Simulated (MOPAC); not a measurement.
## Geometry relaxation, with input and output: B2O3 (charge +1)

- system: B2O3 (boron oxide (B2O3)), charge +1, multiplicity 2
- method: MNDO, unrestricted (MOPAC 23.2.5)

The geometry was optimised with MNDO.

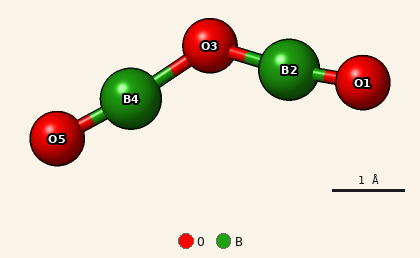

Fig. 1: The structure as given in the input (ball-and-stick view, seen at a tilt; atoms are numbered from 1 in the order of the input).

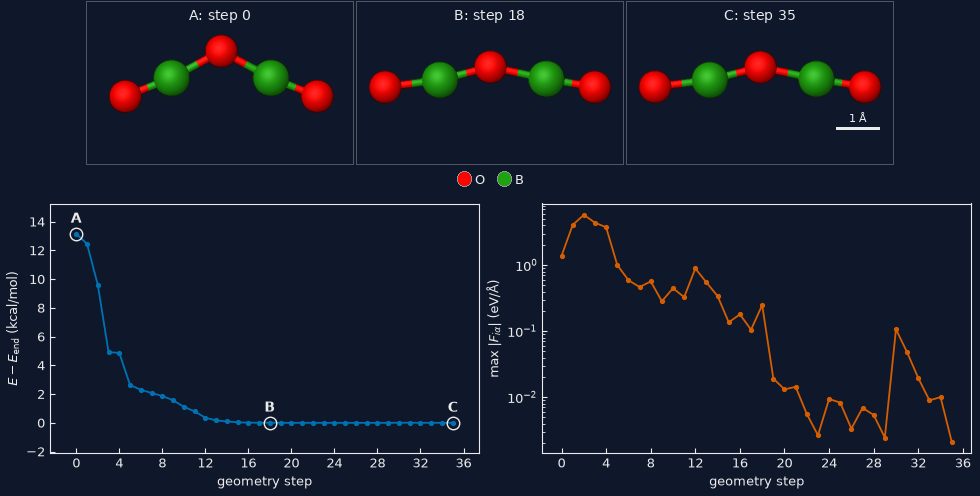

Fig. 2: Frames of the relaxation (ball-and-stick view, seen on its broad side) above the curves, on which the letters mark them (steps are counted from 0).

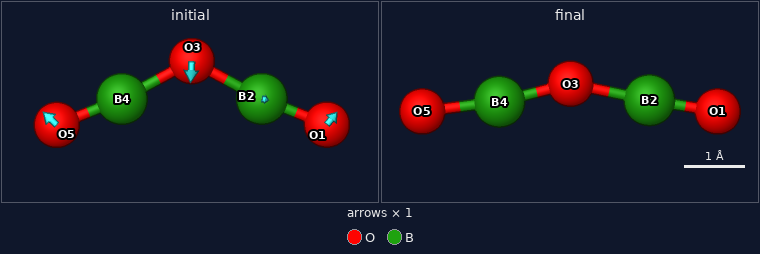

Fig. 3: Before (left) and after (right) the relaxation, at one scale (ball-and-stick view, seen on its broad side). The teal arrows give the displacements, at true length. After 35 geometry steps the energy has fallen by 13.2 kcal/mol. The largest force component goes from 1.4 to 0.0021 eV/Å. The largest move after the best rigid fit is that of O3, 0.38 Å. Largest moves by element: O 0.38 Å, B 0.13 Å. Distances before and after: B4–O5 1.181 → 1.310 Å, O3–B4 1.340 → 1.238 Å, B2–O3 1.341 → 1.360 Å, O1–B2 1.181 → 1.168 Å. Among the angles that change: B2–O3–B4 123.4° → 154.1°, O1–B2–O3 173.3° → 177.5°. (Atoms are counted from 1 in the order of the input.)

These pictures come from the run below.

The input (run.mop):
```
GNORM=0.05 CYCLES=300 DISP CHARGE=1 MNDO AUX(PRECISION=6) THREADS=1


O     -0.966231 1    -0.172895 1    -2.091846 1
B     -0.443897 1     0.153360 1    -1.083712 1
O      0.155928 1     0.668222 1    -0.001070 1
B      0.464104 1    -0.053298 1     1.085801 1
O      0.787108 1    -0.572036 1     2.096801 1
```

Launched with:
```bash
mopac run.mop
```

What the program printed:
```
MOPAC v23.2.5
MNDO CALCULATION RESULTS

 *  MNDO       - The MNDO Hamiltonian to be used
 *
 *
 *
 *                 CHARGE ON SYSTEM = +1
 *
 *
 *
 *  THREADS=1  - MULTI-THREADING NOT USED
 *  CYCLES=    - DO A MAXIMUM OF 300 STEPS
 *  GNORM      - EXIT WHEN GRADIENT NORM DROPS BELOW 0.050
 *  AUX        - OUTPUT AUXILIARY INFORMATION
 *  DISP       - PRINT DISPERSION AND HYDROGEN BOND ENERGIES
GNORM=0.05 CYCLES=300 DISP CHARGE=1 MNDO AUX(PRECISION=6) THREADS=1

   ATOM   CHEMICAL          X               Y               Z
  NUMBER   SYMBOL      (ANGSTROMS)     (ANGSTROMS)     (ANGSTROMS)

     1       O         -0.96623100  *  -0.17289500  *  -2.09184600  *
     2       B         -0.44389700  *   0.15336000  *  -1.08371200  *
     3       O          0.15592800  *   0.66822200  *  -0.00107000  *
     4       B          0.46410400  *  -0.05329800  *   1.08580100  *
     5       O          0.78710800  *  -0.57203600  *   2.09680100  *

          CARTESIAN COORDINATES

    NO.       ATOM           X           Y           Z

     1         O         -0.9662     -0.1729     -2.0918
     2         B         -0.4439      0.1534     -1.0837
     3         O          0.1559      0.6682     -0.0011
     4         B          0.4641     -0.0533      1.0858
     5         O          0.7871     -0.5720      2.0968

           Empirical Formula: O3 B2  =     5 atoms

      MOLECULAR POINT GROUP   :   C2v

          UHF CALCULATION, NO. OF ALPHA ELECTRONS =   12
                           NO. OF BETA  ELECTRONS =   11

          Geometry optimization using EF

          DIAGONAL MATRIX USED AS START HESSIAN

 CYCLE:     1 TIME:   0.004 TIME LEFT:  2.00D  GRAD.:    71.396 HEAT:  97.03783
 CYCLE:     2 TIME:   0.004 TIME LEFT:  2.00D  GRAD.:   187.380 HEAT:  96.32617
 CYCLE:     3 TIME:   0.004 TIME LEFT:  2.00D  GRAD.:   231.793 HEAT:  93.48649
 CYCLE:     4 TIME:   0.000 TIME LEFT:  2.00D  GRAD.:   142.468 HEAT:  88.80085
 CYCLE:     5 TIME:   0.004 TIME LEFT:  2.00D  GRAD.:   156.560 HEAT:  88.73984
 CYCLE:     6 TIME:   0.000 TIME LEFT:  2.00D  GRAD.:    39.559 HEAT:  86.50632
 CYCLE:     7 TIME:   0.004 TIME LEFT:  2.00D  GRAD.:    22.368 HEAT:  86.17760
 CYCLE:     8 TIME:   0.004 TIME LEFT:  2.00D  GRAD.:    20.559 HEAT:  85.94966
 CYCLE:     9 TIME:   0.000 TIME LEFT:  2.00D  GRAD.:    24.236 HEAT:  85.74513
 CYCLE:    10 TIME:   0.004 TIME LEFT:  2.00D  GRAD.:    13.201 HEAT:  85.44966
 CYCLE:    11 TIME:   0.004 TIME LEFT:  2.00D  GRAD.:    18.029 HEAT:  84.99254
 CYCLE:    12 TIME:   0.000 TIME LEFT:  2.00D  GRAD.:    17.088 HEAT:  84.67238
 CYCLE:    13 TIME:   0.004 TIME LEFT:  2.00D  GRAD.:    27.959 HEAT:  84.23373
 CYCLE:    14 TIME:   0.000 TIME LEFT:  2.00D  GRAD.:    17.292 HEAT:  84.04170
 CYCLE:    15 TIME:   0.004 TIME LEFT:  2.00D  GRAD.:    14.584 HEAT:  83.97163
 CYCLE:    16 TIME:   0.000 TIME LEFT:  2.00D  GRAD.:     5.293 HEAT:  83.91335
 CYCLE:    17 TIME:   0.000 TIME LEFT:  2.00D  GRAD.:     7.031 HEAT:  83.88836
 CYCLE:    18 TIME:   0.004 TIME LEFT:  2.00D  GRAD.:     4.114 HEAT:  83.88021
 CYCLE:    19 TIME:   0.004 TIME LEFT:  2.00D  GRAD.:     9.121 HEAT:  83.88760
 CYCLE:    20 TIME:   0.000 TIME LEFT:  2.00D  GRAD.:     0.854 HEAT:  83.87675
 CYCLE:    21 TIME:   0.000 TIME LEFT:  2.00D  GRAD.:     0.484 HEAT:  83.87619
 CYCLE:    22 TIME:   0.004 TIME LEFT:  2.00D  GRAD.:     0.620 HEAT:  83.87584
 CYCLE:    23 TIME:   0.000 TIME LEFT:  2.00D  GRAD.:     0.265 HEAT:  83.87559
 CYCLE:    24 TIME:   0.004 TIME LEFT:  2.00D  GRAD.:     0.131 HEAT:  83.87553
 CYCLE:    25 TIME:   0.000 TIME LEFT:  2.00D  GRAD.:     0.396 HEAT:  83.87560
 CYCLE:    26 TIME:   0.004 TIME LEFT:  2.00D  GRAD.:     0.367 HEAT:  83.87577
 CYCLE:    27 TIME:   0.000 TIME LEFT:  2.00D  GRAD.:     0.139 HEAT:  83.87573
 CYCLE:    28 TIME:   0.004 TIME LEFT:  2.00D  GRAD.:     0.292 HEAT:  83.87562
 CYCLE:    29 TIME:   0.000 TIME LEFT:  2.00D  GRAD.:     0.216 HEAT:  83.87563
 CYCLE:    30 TIME:   0.004 TIME LEFT:  2.00D  GRAD.:     0.094 HEAT:  83.87553
 CYCLE:    31 TIME:   0.000 TIME LEFT:  2.00D  GRAD.:     3.898 HEAT:  83.88137
 CYCLE:    32 TIME:   0.004 TIME LEFT:  2.00D  GRAD.:     1.692 HEAT:  83.88503
 CYCLE:    33 TIME:   0.000 TIME LEFT:  2.00D  GRAD.:     0.886 HEAT:  83.87659
 CYCLE:    34 TIME:   0.000 TIME LEFT:  2.00D  GRAD.:     0.348 HEAT:  83.87859
 CYCLE:    35 TIME:   0.004 TIME LEFT:  2.00D  GRAD.:     0.363 HEAT:  83.87608
 CYCLE:    36 TIME:   0.000 TIME LEFT:  2.00D  GRAD.:     0.084 HEAT:  83.87589

 HEAT OF FORMATION IS ESSENTIALLY STATIONARY

 -------------------------------------------------------------------------------
 GNORM=0.05 CYCLES=300 DISP CHARGE=1 MNDO AUX(PRECISION=6) THREADS=1

     GEOMETRY OPTIMISED USING EIGENVECTOR FOLLOWING (EF).
     SCF FIELD WAS ACHIEVED

                              MNDO CALCULATION

          FINAL HEAT OF FORMATION =         83.87589 KCAL/MOL =     350.93672 KJ/MOL

          TOTAL ENERGY            =     -25323.18885 KCAL/MOL = ELECTRONIC ENERGY + CORE-CORE REPULSION
          ENERGY OF ATOMS         =      25407.06474 KCAL/MOL
                              SUM =         83.87589 KCAL/MOL
          DISPERSION ENERGY       =          0.00000 KCAL/MOL
                              SUM =         83.87589 KCAL/MOL = FINAL HEAT OF FORMATION

          TOTAL ENERGY            =      -1098.11740 EV
          ELECTRONIC ENERGY       =      -2420.67767 EV
          CORE-CORE REPULSION     =       1322.56026 EV
          COSMO AREA              =        100.42 SQUARE ANGSTROMS
          COSMO VOLUME            =         80.87 CUBIC ANGSTROMS

          GRADIENT NORM           =          0.08429          =       0.03769 PER ATOM
          IONIZATION POTENTIAL    =         19.436003 EV
          ALPHA SOMO LUMO (EV)    =        -19.540 -7.654
          BETA  SOMO LUMO (EV)    =        -19.436-10.459
          NO. OF ALPHA ELECTRONS  =         12
          NO. OF BETA  ELECTRONS  =         11
          MOLECULAR WEIGHT        =         69.6182         POINT GROUP:  C2v

          MOLECULAR DIMENSIONS (Angstroms)

            Atom       Atom       Distance
            O     5    O     1     4.98462
            O     3    O     5     0.46496
            B     2    B     4     0.00037

          SCF CALCULATIONS        =         43

          WALL-CLOCK TIME         =      0.082 SECONDS
          COMPUTATION TIME        =      0.047 SECONDS

   ATOM   CHEMICAL          X               Y               Z
  NUMBER   SYMBOL      (ANGSTROMS)     (ANGSTROMS)     (ANGSTROMS)

     1       O         -0.98614504  *   0.05913495  *  -2.26305570  *
     2       B         -0.49988265  *   0.14114800  *  -1.20406633  *
     3       O          0.07497020  *   0.29423587  *   0.01847335  *
     4       B          0.46776076  *  -0.10484611  *   1.12234490  *
     5       O          0.93099311  *  -0.37767032  *   2.31735781  *

                             CARTESIAN COORDINATES

   1    O       -0.986145036     0.059134950    -2.263055699
   2    B       -0.499882650     0.141147998    -1.204066331
   3    O        0.074970203     0.294235872     0.018473353
   4    B        0.467760761    -0.104846106     1.122344896
   5    O        0.930993108    -0.377670319     2.317357807

           Empirical Formula: O3 B2  =     5 atoms

      MOLECULAR POINT GROUP   :   C2v

          ALPHA EIGENVALUES
 -53.07730 -49.44819 -47.67185 -31.98538 -25.54193 -25.40377 -24.97974 -22.70689
 -22.18304 -21.64152 -19.59017 -19.53955  -7.65434  -5.62577  -5.25335  -3.88421
  -2.50674  -2.46076   1.08300   3.59244

           BETA EIGENVALUES
 -52.72733 -47.61700 -46.48502 -31.93273 -25.06856 -24.38068 -24.21680 -22.10692
 -21.05344 -19.54984 -19.43600 -10.45943  -7.42056  -5.55628  -4.16501  -3.76525
  -2.49482  -2.30352   1.33137   3.62646

              NET ATOMIC CHARGES AND DIPOLE CONTRIBUTIONS

  ATOM NO.   TYPE          CHARGE      No. of ELECS.   s-Pop       p-Pop
    1          O           0.042051        5.9579     1.84272     4.11523
    2          B           0.242943        2.7571     1.00668     1.75038
    3          O          -0.022789        6.0228     1.58700     4.43579
    4          B           0.509802        2.4902     1.02024     1.46996
    5          O           0.227993        5.7720     1.89103     3.88098
 DIPOLE           X         Y         Z       TOTAL
 POINT-CHG.     1.376    -0.526     3.402     3.708
 HYBRID         0.144     0.105     0.273     0.326
 SUM            1.520    -0.421     3.675     3.999

          ATOMIC ORBITAL ELECTRON POPULATIONS

     Atom    s        px        py        pz
    1  O   1.84272   1.41811   1.48206   1.21506
    2  B   1.00668   0.57776   0.56671   0.60591
    3  O   1.58700   1.55184   1.65255   1.23140
    4  B   1.02024   0.43094   0.42267   0.61635
    5  O   1.89103   1.03870   1.71747   1.12481

                    (SZ)    =    0.500000
                    (S**2)  =    0.757357

          ATOMIC ORBITAL SPIN POPULATIONS

    Atom   Total    s     px     py     pz
         Atomic
    1  O  0.0226  0.000  0.017  0.002  0.003
    2  B -0.0177 -0.002 -0.009 -0.002 -0.004
    3  O  0.1190  0.005  0.092  0.003  0.020
    4  B -0.0649 -0.018 -0.018 -0.018 -0.011
    5  O  0.9409  0.009  0.719  0.058  0.155

 *                    *
 * JOB ENDED NORMALLY *
 *                    *

 TOTAL JOB TIME:             0.09 SECONDS

 == MOPAC DONE ==
```

Trajectory as extended XYZ (Å, eV, eV/Å), 19 of the 36 frames kept, from step=0 to step=35:
```
5
Properties=species:S:1:pos:R:3:forces:R:3 step=0 energy=4.20796
O    -0.9662   -0.1729   -2.0918   -0.7294  -0.4962  -1.3853
B    -0.4439    0.1534   -1.0837    0.6296   0.7361   1.0325
O     0.1559    0.6682   -0.0011   -0.0965  -0.4111   0.0017
B     0.4641   -0.0533    1.0858   -0.2371   0.9334  -1.0384
O     0.7871   -0.5720    2.0968    0.4334  -0.7622   1.3895
5
Properties=species:S:1:pos:R:3:forces:R:3 step=2 energy=4.05396
O    -0.9747   -0.1780   -2.1091    1.7991   1.1082   3.4975
B    -0.4389    0.1629   -1.0756   -2.9379  -1.6269  -5.8003
O     0.1562    0.6625    0.0031    1.2633  -0.4335   3.0829
B     0.4600   -0.0353    1.0633   -1.0021   2.2791  -3.4797
O     0.7946   -0.5838    2.1218    0.8775  -1.3269   2.6996
5
Properties=species:S:1:pos:R:3:forces:R:3 step=4 energy=3.84812
O    -0.9627   -0.1709   -2.0852   -1.9218  -1.2723  -3.6698
B    -0.4616    0.1531   -1.1228    2.0787   1.7659   3.7578
O     0.1612    0.6613    0.0143   -0.2444  -0.8315  -0.1021
B     0.4550   -0.0235    1.0488   -0.3592   0.9205  -1.3112
O     0.8003   -0.5914    2.1373    0.4466  -0.5825   1.3252
5
Properties=species:S:1:pos:R:3:forces:R:3 step=6 energy=3.73701
O    -0.9770   -0.1788   -2.1113    0.2222   0.1949   0.3780
B    -0.4546    0.1747   -1.1236   -0.2609   0.0818  -0.5950
O     0.1587    0.6487    0.0156   -0.1312  -0.3502  -0.1160
B     0.4576   -0.0117    1.0521    0.1226  -0.0666   0.2925
O     0.8093   -0.5983    2.1600    0.0473   0.1401   0.0405
5
Properties=species:S:1:pos:R:3:forces:R:3 step=8 energy=3.71826
O    -0.9799   -0.1720   -2.1204   -0.1977   0.0212  -0.4847
B    -0.4590    0.1964   -1.1476    0.2596   0.1407   0.5690
O     0.1510    0.6105    0.0182   -0.2109  -0.0363  -0.4662
B     0.4631   -0.0078    1.0661    0.0402  -0.2378   0.1743
O     0.8189   -0.5880    2.1748    0.1087   0.1122   0.2076
5
Properties=species:S:1:pos:R:3:forces:R:3 step=10 energy=3.68563
O    -0.9842   -0.1292   -2.1592    0.1332   0.2532   0.2034
B    -0.4704    0.1955   -1.1585   -0.2341  -0.2800  -0.4487
O     0.1335    0.5509    0.0150    0.1206  -0.1015   0.2974
B     0.4700   -0.0403    1.0734   -0.0471  -0.0319   0.0417
O     0.8444   -0.5438    2.2197    0.0274   0.1602  -0.0939
5
Properties=species:S:1:pos:R:3:forces:R:3 step=12 energy=3.65272
O    -0.9841   -0.0326   -2.2189    0.1510   0.1646   0.3843
B    -0.4916    0.1706   -1.1746   -0.3461  -0.2410  -0.8933
O     0.1037    0.4235    0.0171    0.1159   0.0885   0.2119
B     0.4740   -0.0903    1.0885    0.0740  -0.0462   0.4464
O     0.8883   -0.4514    2.2781    0.0052   0.0342  -0.1493
5
Properties=species:S:1:pos:R:3:forces:R:3 step=14 energy=3.64135
O    -0.9868    0.0111   -2.2437   -0.1153   0.0356  -0.2226
B    -0.4977    0.1600   -1.1959    0.1884  -0.0554   0.3407
O     0.0900    0.3582    0.0197   -0.0171  -0.0364  -0.0212
B     0.4735   -0.0968    1.1114   -0.1581   0.1036  -0.2994
O     0.9101   -0.4157    2.2991    0.1021  -0.0474   0.2026
5
Properties=species:S:1:pos:R:3:forces:R:3 step=16 energy=3.63774
O    -0.9866    0.0507   -2.2612    0.0752   0.0315   0.1793
B    -0.5003    0.1426   -1.2011   -0.0659  -0.0233  -0.1802
O     0.0783    0.3097    0.0185    0.0116  -0.0520   0.0488
B     0.4690   -0.1070    1.1188    0.0054   0.0306   0.0416
O     0.9274   -0.3841    2.3160   -0.0263   0.0131  -0.0896
5
Properties=species:S:1:pos:R:3:forces:R:3 step=18 energy=3.63771
O    -0.9860    0.0537   -2.2587   -0.1099  -0.0191  -0.2493
B    -0.4982    0.1425   -1.2037    0.0997   0.0210   0.2420
O     0.0767    0.3013    0.0186   -0.0223   0.0287  -0.0713
B     0.4666   -0.1019    1.1213    0.0075  -0.0211   0.0060
O     0.9287   -0.3828    2.3134    0.0249  -0.0094   0.0727
5
Properties=species:S:1:pos:R:3:forces:R:3 step=19 energy=3.63724
O    -0.9863    0.0563   -2.2617   -0.0055   0.0008  -0.0145
B    -0.4994    0.1413   -1.2034    0.0054   0.0031   0.0173
O     0.0761    0.2992    0.0185   -0.0008  -0.0065   0.0005
B     0.4675   -0.1044    1.1218   -0.0060   0.0058  -0.0192
O     0.9298   -0.3803    2.3160    0.0070  -0.0032   0.0159
5
Properties=species:S:1:pos:R:3:forces:R:3 step=21 energy=3.63720
O    -0.9861    0.0611   -2.2639    0.0066   0.0006   0.0144
B    -0.5001    0.1404   -1.2045   -0.0055   0.0027  -0.0086
O     0.0744    0.2917    0.0184   -0.0008  -0.0076   0.0026
B     0.4674   -0.1056    1.1228    0.0064   0.0024   0.0049
O     0.9320   -0.3759    2.3182   -0.0067   0.0019  -0.0132
5
Properties=species:S:1:pos:R:3:forces:R:3 step=23 energy=3.63719
O    -0.9859    0.0631   -2.2646   -0.0014  -0.0004  -0.0021
B    -0.5004    0.1404   -1.2049   -0.0002   0.0003   0.0018
O     0.0736    0.2879    0.0184   -0.0005   0.0017   0.0001
B     0.4677   -0.1055    1.1234    0.0020  -0.0007  -0.0026
O     0.9326   -0.3742    2.3188    0.0001  -0.0009   0.0027
5
Properties=species:S:1:pos:R:3:forces:R:3 step=25 energy=3.63720
O    -0.9859    0.0600   -2.2634   -0.0049   0.0009  -0.0073
B    -0.5003    0.1412   -1.2041    0.0034  -0.0019   0.0041
O     0.0746    0.2925    0.0185    0.0003   0.0026  -0.0004
B     0.4682   -0.1051    1.1224   -0.0038   0.0008  -0.0047
O     0.9311   -0.3767    2.3177    0.0050  -0.0024   0.0083
5
Properties=species:S:1:pos:R:3:forces:R:3 step=27 energy=3.63719
O    -0.9860    0.0616   -2.2641    0.0028   0.0009   0.0069
B    -0.5003    0.1406   -1.2046   -0.0027   0.0006  -0.0041
O     0.0741    0.2905    0.0185   -0.0001  -0.0030   0.0010
B     0.4678   -0.1054    1.1229    0.0030   0.0004   0.0028
O     0.9320   -0.3755    2.3184   -0.0029   0.0010  -0.0066
5
Properties=species:S:1:pos:R:3:forces:R:3 step=29 energy=3.63719
O    -0.9859    0.0626   -2.2644   -0.0005  -0.0014   0.0004
B    -0.5004    0.1405   -1.2048   -0.0009   0.0012  -0.0002
O     0.0737    0.2887    0.0184    0.0001   0.0025   0.0002
B     0.4678   -0.1055    1.1232    0.0016  -0.0017  -0.0007
O     0.9324   -0.3746    2.3187   -0.0003  -0.0005   0.0003
5
Properties=species:S:1:pos:R:3:forces:R:3 step=31 energy=3.63760
O    -0.9870    0.0444   -2.2579    0.0142   0.0071   0.0402
B    -0.4987    0.1448   -1.2010    0.0006  -0.0066  -0.0152
O     0.0800    0.3174    0.0187    0.0015  -0.0164   0.0033
B     0.4690   -0.1038    1.1180   -0.0064   0.0077   0.0197
O     0.9249   -0.3899    2.3130   -0.0098   0.0082  -0.0480
5
Properties=species:S:1:pos:R:3:forces:R:3 step=33 energy=3.63732
O    -0.9865    0.0514   -2.2599   -0.0012   0.0054  -0.0014
B    -0.4991    0.1429   -1.2023    0.0015  -0.0027  -0.0002
O     0.0776    0.3064    0.0186   -0.0012  -0.0071  -0.0036
B     0.4682   -0.1038    1.1200   -0.0021   0.0034   0.0090
O     0.9276   -0.3843    2.3146    0.0030   0.0011  -0.0038
5
Properties=species:S:1:pos:R:3:forces:R:3 step=35 energy=3.63720
O    -0.9861    0.0591   -2.2631   -0.0001   0.0018  -0.0002
B    -0.4999    0.1411   -1.2041   -0.0008  -0.0005   0.0006
O     0.0750    0.2942    0.0185   -0.0004  -0.0021   0.0001
B     0.4678   -0.1048    1.1223    0.0007   0.0005  -0.0014
O     0.9310   -0.3777    2.3174    0.0006   0.0003   0.0010
```

Summary:

- outcome: converged
- total energy: −40.355070 hartree
- dispersion energy: 0.000000 hartree
- heat of formation: 83.88 kcal/mol
- basis functions: 20
- largest force: 0.002 eV/Å
- ⟨S²⟩: 0.757
- hardware: 1 thread of Arm Neoverse V2, 24 GiB of memory available, shared host
- peak memory: 0.072 GiB

Notes on the run: HEAT OF FORMATION IS ESSENTIALLY STATIONARY. MOPAC's energies along a path are heats of formation.
